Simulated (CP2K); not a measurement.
# The C K edge of phenol in the gas phase

Phenol (C₆H₆O) as a free molecule: its C 1s excitations, computed by linear-response time-dependent DFT in CP2K (PBE with 45 % exact exchange, aug-cc-pVDZ basis) at a relaxed geometry; the core level is corrected by the GW2X method. Each line is drawn as a Gaussian of 0.5 eV full width. Dashed lines mark the ionisation thresholds.

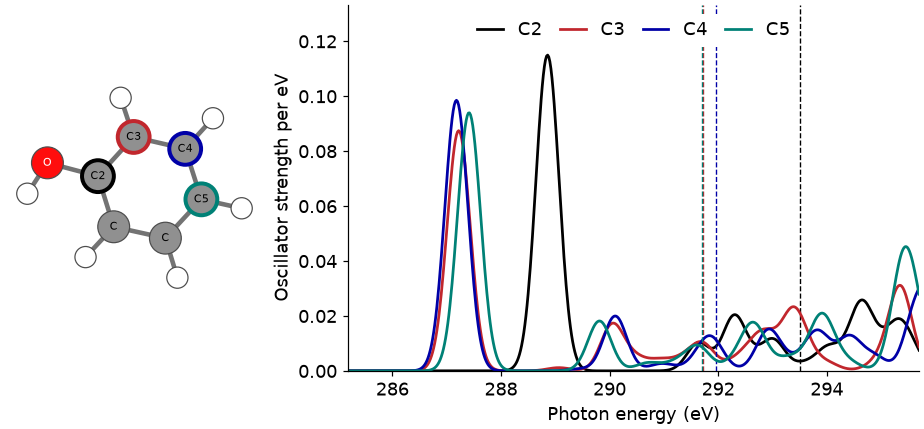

The first maxima lie at 287.2 eV for C4 (bonded to two C and H), 287.2 eV for C3 (bonded to two C and H), 287.4 eV for C5 (bonded to two C and H) and 288.9 eV for C2 (bonded to two C and O). The level of C2 is the deepest: its ionisation energy, 293.5 eV, exceeds that of C5 by 1.8 eV. C3 and C4 stand for several atoms each with the same bonds; the curves are for one atom. Against measured spectra such C 1s lines come out up to 2.5 eV too high, by how much varies from molecule to molecule. Vibrations aren't included. Past the threshold the finite basis replaces the continuum by separate lines, which shouldn't be read one by one.

The run (CP2K, core-level spectrum, PBEh(45%), all-electron, C6H6O, 13 atoms, basis aug-cc-pVDZ) took 31 s on 4 threads of Arm Neoverse V2, shared host.
